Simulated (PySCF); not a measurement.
## Electronic structure of CH$_{7}$OSi$_{2}$ (SMILES O[C]([SiH3])[SiH3]) (doublet) in real space

| atom | x (Å) | y (Å) | z (Å) |
| --- | --- | --- | --- |
| C | 0.0359 | -0.4668 | 0.0245 |
| Si | 1.3450 | 0.7409 | -0.5291 |
| Si | -1.6776 | -0.0187 | 0.6186 |
| O | 0.2490 | -1.8092 | -0.0548 |
| H | 0.9931 | 2.1121 | -0.0626 |
| H | 1.5104 | 0.7556 | -2.0212 |
| H | 2.6722 | 0.3232 | 0.0364 |
| H | -1.9565 | -0.6178 | 1.9616 |
| H | -1.7633 | 1.4698 | 0.7097 |
| H | -2.7303 | -0.5109 | -0.3259 |
| H | 1.1569 | -2.0027 | -0.3198 |

Geometry: PBE0-D3(BJ)/def2-SVP.

Method: UKS B3LYP, IGLO-III on C O Si, pcH-1 on H, non-relativistic, mean-field spin-orbit, GIAO (PySCF 2.14.0, density-fitted response routines).

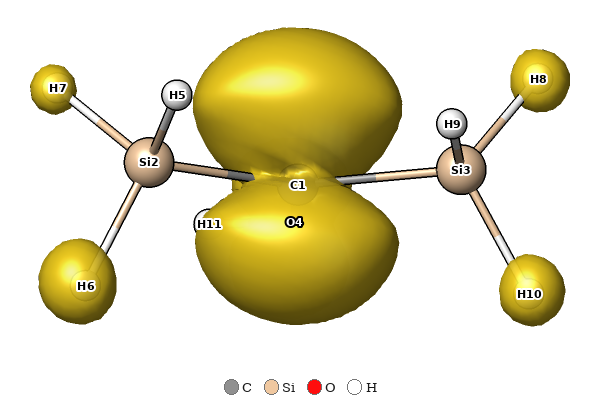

Figure 1. Isosurfaces of the spin density at +0.02 (yellow) and −0.02 e/Å³ (cyan), seen from one side.

Describe the spin distribution.

The unpaired spin (1 electron) lies mostly on C1 (about 0.6), O4 (about 0.2), Si2 (about 0.1) and Si3 (about 0.1), in electrons by Hirshfeld's partition.

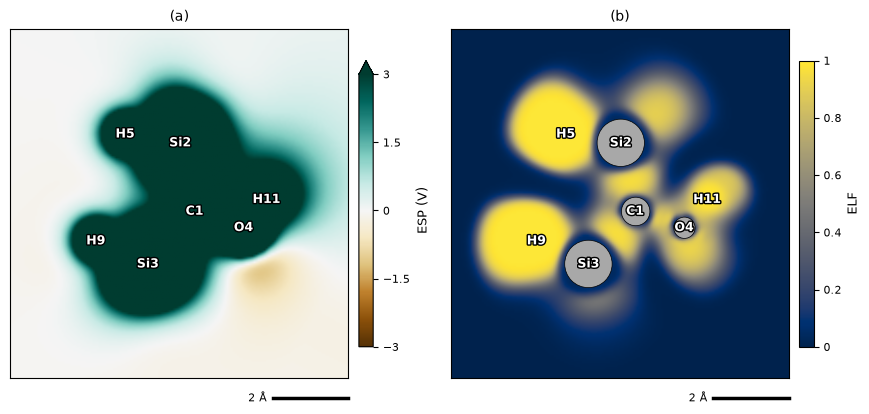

Figure 2. (a) electrostatic potential; (b) ELF on the plane of atoms C1, Si3 and H9. Grey discs cover the atomic cores in the ELF map.

What does the map show?

- The plane passes through C, Si, O and H nuclei.
- C–O (1.36 Å): the ELF peaks at about 0.90 between the atoms (a polar covalent bond).
- C–Si (1.87 Å): the ELF peaks at about 0.95 between the atoms: a covalent bond.
- O–H (0.97 Å): the ELF climbs to about 1 towards the hydrogen, as it does in any bond to H (an ordinary covalent bond to hydrogen).
- Si–H (1.49 Å): the ELF climbs to about 1 towards the hydrogen.
- The ELF also peaks beside O4, away from the bonds: non-bonding electrons, paired or unpaired.
- In this plane, outside the dense part of the molecule, the potential is most negative (−1.1 V) near O4.

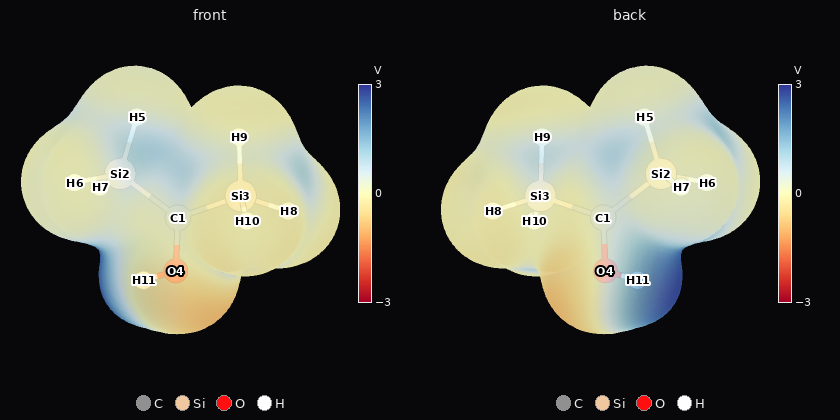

Figure 3. The electrostatic potential painted on the density surface at 0.002 e/bohr³, seen from the front and from behind; red is negative and blue positive.

Which sites attract a positive test charge, and which a negative one?

A positive charge is drawn to the negative regions and a negative charge to the positive ones. The most negative region (about −0.9 V) lies over O4, the most positive (about +2.8 V) over H11.

Timing: the PySCF run behind this (11 atoms in its input) took 41 s of wall time on one thread of Arm Neoverse V1, with a peak memory of 0.85 GiB. The host was shared with other jobs.
